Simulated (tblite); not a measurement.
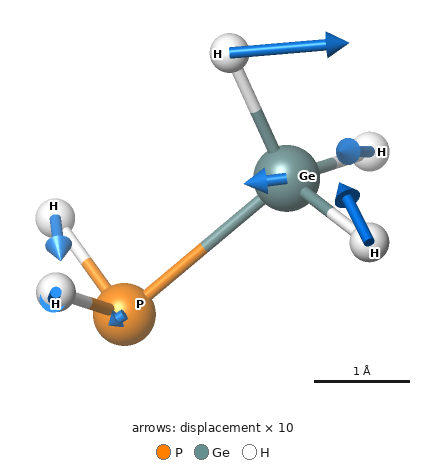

This is a relaxation of GeH₃PH₂. The starting structure is drawn; blue arrows show the displacements, 10 times their true length. The two geometries are superimposed by the best rigid fit.

The picture is a ball-and-stick view, seen from a free direction.

Method: GFN2-xTB geometry optimisation, gas phase in tblite 0.8.0. 

> Which element moves most?

Hydrogen: up to 0.13 Å, against 0.05 Å for germanium.

> What did the optimiser do to the structure, and how much energy did it gain?

After 24 geometry steps the energy has fallen by 3.34 kcal/mol. The atom that moves furthest after the best rigid fit is an H atom (0.13 Å). By element the largest moves are H 0.13 Å, Ge 0.05 Å, P 0.02 Å. Near-neighbour distances that change, for instance: Ge–H 1.559 → 1.498 Å, H–P 1.450 → 1.389 Å, Ge–P 2.302 → 2.286 Å. Bond angles that change, for instance: P–Ge–H 109.2° → 116.1°, H–Ge–H 110.0° → 106.1°, H–Ge–H 109.4° → 106.0°.

The GFN2-xTB geometry optimisation behind this (7 atoms in its input) needed 0.05 s of wall time on one thread of Arm Neoverse V2, with a peak memory of 0.18 GiB. The host was shared, so the time is rough.
